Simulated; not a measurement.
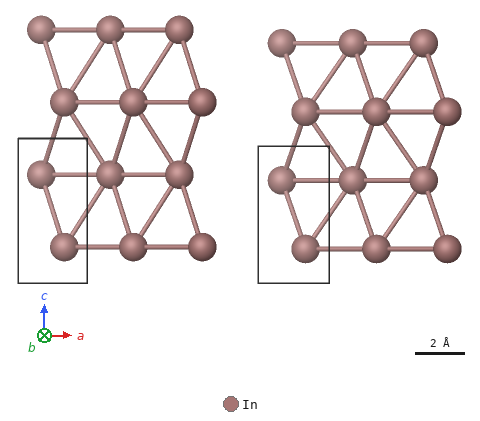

Two geometries of a crystal of In (built on the hcp type), drawn at one scale. One is the start of a relaxation, the other its converged end. Style: ball-and-stick. Shown: the cell of the calculation, repeated 3 × 1 × 2 with one cell outlined, along the b axis.

Theory: DFT PBE, spin-orbit coupling, plane waves, PAW. Settings: plane-wave cutoff 420 eV; k-point mesh 14 × 14 × 8; occupations gaussian; smearing width 0.05 eV; spin-orbit; cell relaxed at fixed volume; force threshold 0.02 eV/Å; at most 40 steps.

Which geometry has the lower energy?

Answer. The right one is the relaxed one. Over 4 accepted moves (6 points after the start) the energy falls by 12.1 meV per atom. All forces vanish by symmetry, so only the cell relaxes. Pressure: −0.25 GPa at the start and −0.42 GPa at the end. The line search rejected the trial step at point 3 of the run. At 1 point the geometry stayed and the basis and grid were re-selected for the new cell (energy shift of less than 0.05 meV per atom at most each time). The atoms keep their places relative to the cell (all moves are under 0.005 Å). The drawn cell changes at constant volume: a = b 3.289 → 3.380 Å (+2.7 %), c 5.978 → 5.662 Å (−5.3 %). Near-neighbour distances that change, for instance: In–In 3.541 → 3.438 Å, In–In 3.289 → 3.380 Å. The space group stays P6_3/mmc (No. 194). The run took roughly 4 core-minutes on a shared host.
